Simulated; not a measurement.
# Cooling Ta2O5 (98 atoms) from the melt by DFT dynamics, part 4 of 7

Wanted: the structure of Ta2O5 (98 atoms) in the melt and after a fast quench.

Kohn-Sham DFT, r2SCAN, PAW (set soft_2), plane waves.

The cell: 70 O and 28 Ta. Only the Γ point is sampled, in a cell whose shortest periodic width is 11 Å. No spin–orbit coupling is included.

So far, density (g/cm³): step 5 (structure statistics late in the run) 7.49.

## (7) Held at 300 K

A hold at room temperature samples the structure of the quenched cell.

input.yaml reads:

```yaml
crystal:
  lattice:
    - [11.1116, 0.0, 0.0]
    - [0.0, 11.1116, 0.0]
    - [0.0, 0.0, 11.1116]
  atoms:
    - { symbol: O, position: [0.06239, 0.86687, 0.73034] }
    - { symbol: O, position: [0.53614, 0.97987, 0.30206] }
    - { symbol: O, position: [0.47704, 0.44009, 0.22978] }
    - { symbol: O, position: [0.38144, 0.02432, 0.5484] }
    [... 88 atom lines left out ...]
    - { symbol: Ta, position: [0.99442, 0.68292, 0.2587] }
    - { symbol: Ta, position: [0.76586, 0.50674, 0.3852] }
    - { symbol: Ta, position: [0.85423, 0.46523, 0.06484] }
    - { symbol: Ta, position: [0.14842, 0.36451, 0.96223] }
    - { symbol: Ta, position: [0.93375, 0.99901, 0.02425] }
    - { symbol: Ta, position: [0.4536, 0.85246, 0.88733] }
kpoints:
  mp_grid: { grid: [1, 1, 1] }
hamiltonian:
  xc: r2scan
scf:
  occupations: { method: fermi_dirac, width: 0.05 }
output:
  forces: true
md:
  timestep: 1.5
  n_steps: 890
  ensemble: nvt_nose_hoover
  temperature: 300
  initial_velocities: maxwell_boltzmann
  seed: 308
```

Started as:

```
$ dft run input.yaml --threads 32 --pin off --max-ram 143360MiB --backend cuda --events-out ev --progress --plain --runs-dir out
```

The program printed:

```text
[...]
Crystal: 98 atoms, lattice volume = 1371.923 Å³
Basis set: ecut = 500 eV, 34889 PW (Γ), exchange–correlation on 360×360×360 points (64 copies of the dense FFT grid, shifted against one another)
Bands: 490, of which v1, the nominal top of the filled ones, is band 392 counted from 1 (391 counted from 0)
Symmetry: 1 space group operations
k-points: 1
[...]
SCF iter   1: F=—  HF=-318340.988774 eV  |F-HF|=—  |Δ(HF+E_count)|=         —  Δρ=1.17e-2  dr2=2.10e0  dr2_τ=6.83e0  ethr=1.77e-3  ⟨swp⟩=6.0  Hψ=1829  notcnv=0  defer=37
[...]
SCF iter   3: F=—  HF=-318342.147220 eV  |F-HF|=—  |Δ(HF+E_count)|=   2.57e-2  Δρ=2.78e-3  dr2=6.78e-2  dr2_τ=6.78e-3  ethr=2.52e-5  ⟨swp⟩=2.0  Hψ=519  notcnv=0  defer=53
automatic band count: iteration 3 solves 454 bands in place of 490: the levels show a gap, and the empty bands left out lie too high to hold charge; the band table lists the bands solved (type scf.n_extra_bands for more)
SCF iter   4: F=—  HF=-318342.155500 eV  |F-HF|=—  |Δ(HF+E_count)|=   8.28e-3  Δρ=6.97e-4  dr2=6.20e-3  dr2_τ=1.11e-3  ethr=8.65e-6  ⟨swp⟩=2.0  Hψ=611  notcnv=0  defer=53
[...]
SCF iter  11: F=-318342.156110 eV  HF=-318342.156110 eV  |F-HF|=5.66e-8  |Δ(HF+E_count)|=   2.13e-7  Δρ=1.46e-6  dr2=5.07e-8  dr2_τ=3.18e-9  ethr=1.25e-11  ⟨swp⟩=4.0  Hψ=1435  notcnv=0
SCF 1 converged in 11 iterations: F = -318342.156110 eV  dr2 = 5.07e-8
[...]
md step     0: t =     0.00 fs  T =   300.0 K  F+E_penalty+E_count = -318342.15610997 eV  E_kin = 3.761466 eV  conserved = -318338.39464400 eV  (11 SCF iters)
[... from here on, the SCF cycles and remarks between the steps are left out ...]
md step    72: t =   108.00 fs  T =   361.6 K  F+E_penalty+E_count = -318343.98816355 eV  E_kin = 4.533463 eV  conserved = -318338.40064309 eV  (4 SCF iters)
md step   162: t =   243.00 fs  T =   316.8 K  F+E_penalty+E_count = -318344.47211415 eV  E_kin = 3.972200 eV  conserved = -318338.40457252 eV  (4 SCF iters)
md step   252: t =   378.00 fs  T =   272.2 K  F+E_penalty+E_count = -318344.83883388 eV  E_kin = 3.413230 eV  conserved = -318338.40611170 eV  (4 SCF iters)
md step   342: t =   513.00 fs  T =   284.1 K  F+E_penalty+E_count = -318345.54428631 eV  E_kin = 3.561640 eV  conserved = -318338.40910411 eV  (4 SCF iters)
md step   432: t =   648.00 fs  T =   308.5 K  F+E_penalty+E_count = -318345.98980720 eV  E_kin = 3.868157 eV  conserved = -318338.40909424 eV  (4 SCF iters)
md step   522: t =   783.00 fs  T =   318.7 K  F+E_penalty+E_count = -318345.45567412 eV  E_kin = 3.995579 eV  conserved = -318338.40648168 eV  (4 SCF iters)
md step   612: t =   918.00 fs  T =   351.2 K  F+E_penalty+E_count = -318345.50250835 eV  E_kin = 4.403630 eV  conserved = -318338.40672295 eV  (4 SCF iters)
md step   702: t =  1053.00 fs  T =   278.6 K  F+E_penalty+E_count = -318345.39525879 eV  E_kin = 3.493658 eV  conserved = -318338.40655958 eV  (4 SCF iters)
md step   792: t =  1188.00 fs  T =   316.1 K  F+E_penalty+E_count = -318345.89697716 eV  E_kin = 3.963268 eV  conserved = -318338.40917628 eV  (4 SCF iters)
md step   882: t =  1323.00 fs  T =   289.7 K  F+E_penalty+E_count = -318345.87226662 eV  E_kin = 3.632106 eV  conserved = -318338.40952827 eV  (4 SCF iters)
md step   889: t =  1333.50 fs  T =   264.3 K  F+E_penalty+E_count = -318345.57422571 eV  E_kin = 3.314401 eV  conserved = -318338.40781369 eV  (4 SCF iters)
md step   890: t =  1335.00 fs  T =   266.5 K  F+E_penalty+E_count = -318345.60406359 eV  E_kin = 3.341078 eV  conserved = -318338.40839912 eV  (8 SCF iters)
SCF converged after 8 iterations
[...]
Free energy (F): -318345.604064 eV
[...]
Internal energy: -318345.604064 eV  (E = F + TS)
E sigma→0 (E₀):  -318345.604064 eV
Fermi energy:    8.155612 eV
[...]
--- Forces (eV/Å), atoms counted from 1 ---
[... 98 lines of forces left out ...]
  max |Σ_I F_I| component: 3.36e-4 eV/Å
--- MD trajectory: 890 steps, t = 0.0 → 1335.0 fs ---
[...]
conserved energy: peak-to-peak 1.717e-2 eV (1.752e-4 eV/atom) over 1335.0 fs
```

The job ended after 7.1 min (1 × NVIDIA GB200 with 32 threads of Arm Neoverse V2, shared host; peak memory 1.5 GiB).

That memory is the host's.

The trajectory, sampled:

| time (fs) | T (K) | potential (meV/atom) | conserved (meV/atom) |
| --- | --- | --- | --- |
| 0.0 | 300 | 0.0 | 0.00 |
| 94.5 | 351 | -16.1 | -0.08 |
| 189.0 | 286 | -15.6 | -0.09 |
| 270.0 | 349 | -30.2 | -0.12 |
| 364.5 | 303 | -30.8 | -0.14 |
| 445.5 | 305 | -34.3 | -0.13 |
| 540.0 | 314 | -39.0 | -0.15 |
| 621.0 | 261 | -33.1 | -0.11 |
| 715.5 | 288 | -35.2 | -0.13 |
| 796.5 | 317 | -32.4 | -0.11 |
| 891.0 | 353 | -33.8 | -0.13 |
| 972.0 | 312 | -33.3 | -0.13 |
| 1066.5 | 292 | -34.9 | -0.14 |
| 1147.5 | 336 | -40.5 | -0.17 |
| 1242.0 | 303 | -37.6 | -0.15 |
| 1335.0 | 266 | -35.2 | -0.14 |

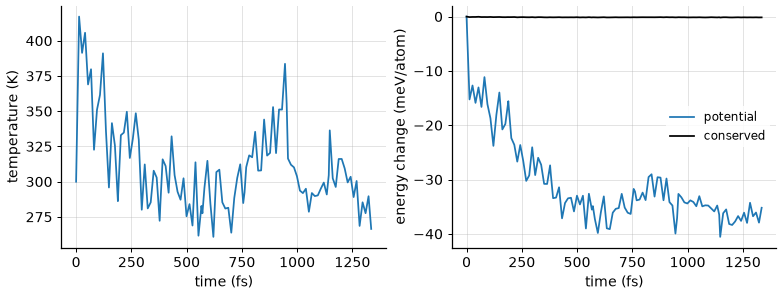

Temperature and energies against time.

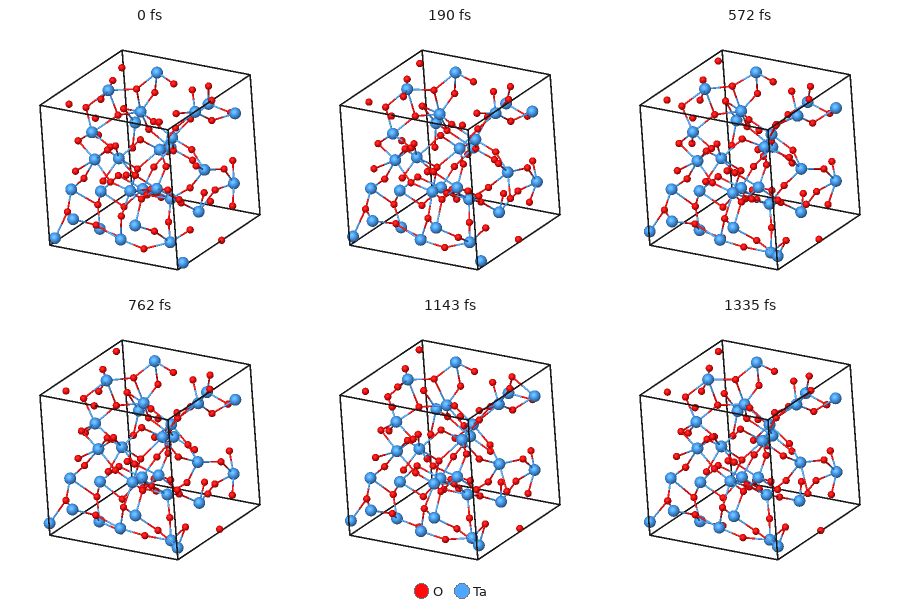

6 frames of the run. Bonds to atoms that aren't drawn are left out.

Mean square displacement from the first frame to the last: O 0.20 Å², Ta 0.11 Å².

The mean square displacement by time lag:

| time lag (fs) | O (Å²) | Ta (Å²) |
| --- | --- | --- |
| 2 | 1.0e-4 | 1.1e-5 |
| 57 | 0.0410 | 0.0118 |
| 112 | 0.0558 | 0.0291 |
| 168 | 0.0713 | 0.0434 |
| 195 | 0.0786 | 0.0489 |
| 250 | 0.0910 | 0.0580 |
| 306 | 0.102 | 0.0647 |
| 362 | 0.117 | 0.0699 |
| 417 | 0.126 | 0.0729 |
| 472 | 0.135 | 0.0754 |
| 501 | 0.139 | 0.0767 |
| 556 | 0.150 | 0.0790 |
| 612 | 0.158 | 0.0805 |
| 668 | 0.164 | 0.0820 |

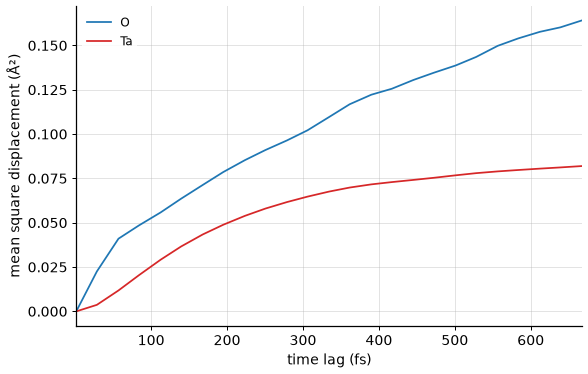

Mean square displacement against time lag.

The vibrational density of states has structure finer than the step of the table below, so its rows give means over 100 cm⁻¹, whole bins alone (the curve runs from 0 to 1497 cm⁻¹). Peaks (cm⁻¹: height): O 311.9: 1.35, 951.3: 0.398; Ta 78.0: 1.72.

From 713 steps of 1.5 fs, resolution about 31 cm-1. Table of vibrational density of states by wavenumber; means over each step; values in 1e-3 per cm⁻¹:

| wavenumber (cm⁻¹) | O | Ta |
| --- | --- | --- |
| 100 | 0.529 | 1.60 |
| 200 | 0.900 | 0.814 |
| 300 | 1.23 | 0.225 |
| 400 | 1.10 | 0.108 |
| 500 | 0.950 | 0.0622 |
| 600 | 0.684 | 0.0315 |
| 700 | 0.441 | 0.0222 |
| 800 | 0.250 | 0.00826 |
| 900 | 0.294 | 0.00849 |
| 1000 | 0.218 | 0.00544 |
| 1100 | 0.0110 | 3.8e-4 |
| 1200 | 0.00387 | 1.7e-4 |
| 1300 | 0.00137 | 7.9e-5 |
| 1400 | 6.2e-4 | 5.0e-5 |

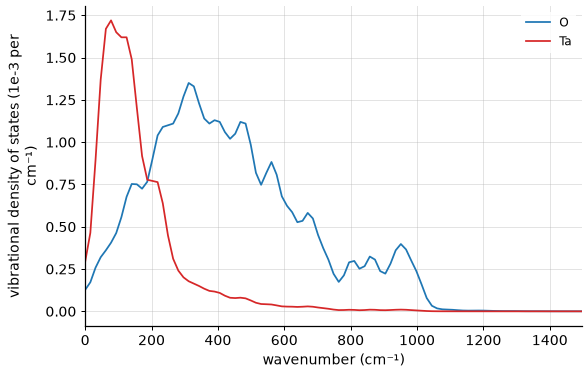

Vibrational density of states against wavenumber.

Over the second half of 1335 fs the temperature averages 306 K with swings of 24 K r.m.s. The conserved energy stays within 0.18 meV/atom, peak to peak. From first frame to last O has the largest mean square displacement, 0.20 Å² at the end; the farthest move is 1.28 Å. Distinct peaks of the vibrational density of states (O) stand at 312 and 951 cm⁻¹; the one at 312 cm⁻¹ is strongest. The count of bonds goes from 160 in the first frame to 163 in the last, by one set of cutoffs: 4 pairs passed out of them and 7 came within. The run spans 1.33 ps, too short for its means to be equilibrium values.

## (8) Structure statistics late in the run

The g(r) is a mean over the second half; what follows it is taken at the last frame.

Density 7.49 g/cm³, 14.00 Å³ an atom.

Mean of 14 frames. Pair distribution functions g(r), in bins of 0.2 Å:

| r (Å) | total | O-O | O-Ta | Ta-Ta |
| --- | --- | --- | --- | --- |
| 1.70 | 0.10 | 0.00 | 0.24 | 0.00 |
| 1.90 | 2.81 | 0.00 | 6.88 | 0.00 |
| 2.10 | 1.40 | 0.00 | 3.42 | 0.00 |
| 2.30 | 0.39 | 0.25 | 0.65 | 0.00 |
| 2.50 | 0.85 | 1.52 | 0.18 | 0.00 |
| 2.70 | 1.43 | 2.73 | 0.09 | 0.00 |
| 2.90 | 1.16 | 2.17 | 0.10 | 0.12 |
| 3.10 | 0.82 | 1.32 | 0.18 | 0.85 |
| 3.30 | 0.65 | 0.80 | 0.27 | 1.59 |
| 3.50 | 0.68 | 0.60 | 0.63 | 1.44 |
| 3.70 | 1.07 | 0.78 | 0.97 | 3.33 |
| 3.90 | 1.10 | 0.93 | 1.17 | 1.88 |
| 4.10 | 0.99 | 0.78 | 1.35 | 0.50 |
| 4.30 | 1.02 | 0.60 | 1.69 | 0.33 |
| 4.50 | 1.07 | 0.74 | 1.58 | 0.63 |
| 4.70 | 1.08 | 0.98 | 1.26 | 0.74 |
| 4.90 | 1.06 | 1.17 | 0.99 | 0.82 |
| 5.10 | 1.00 | 1.20 | 0.77 | 0.87 |
| 5.30 | 1.06 | 1.27 | 0.80 | 1.15 |
| 5.50 | 1.09 | 1.23 | 0.87 | 1.29 |

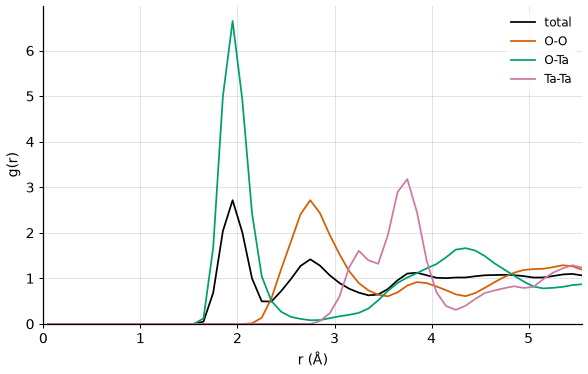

Pair distribution functions, lightly smoothed.

Bonds by pair of elements; cutoffs follow the first minimum of g(r), held within bounds set by covalent radii, and pairs that aren't listed don't count as bonded:

| pair A-B | cutoff (Å) | bonds | mean length (Å) | spread (Å) | shortest (Å) | B about A | A about B |
| --- | --- | --- | --- | --- | --- | --- | --- |
| O-Ta | 2.77 | 163 | 2.01 | 0.146 | 1.80 | 2.33 | 5.82 |

How many atoms have how many bonded neighbours:

| element | mean | 2 | 3 | 5 | 6 | 7 |
| --- | --- | --- | --- | --- | --- | --- |
| O | 2.33 | 47 | 23 | 0 | 0 | 0 |
| Ta | 5.82 | 0 | 0 | 8 | 17 | 3 |

First main peaks of g(r), for some of the pairs, lie near 2.7 Å (O-O) and 1.9 Å (O-Ta). Counting bonds as in the table, 67 % of O atoms have 2 and 61 % of Ta atoms have 6 bonded neighbours.

[end of part 4 of 7]

[Logs are printed without paths, hosts, clocks, repeated set-up lines and the standing remarks that a program may print on its own settings, such as how far it seeks lower states.]

[Hosts, paths, dates, database ids (printed as entryN), source tags and the programs' standing remarks are cut or masked in the printed files.]
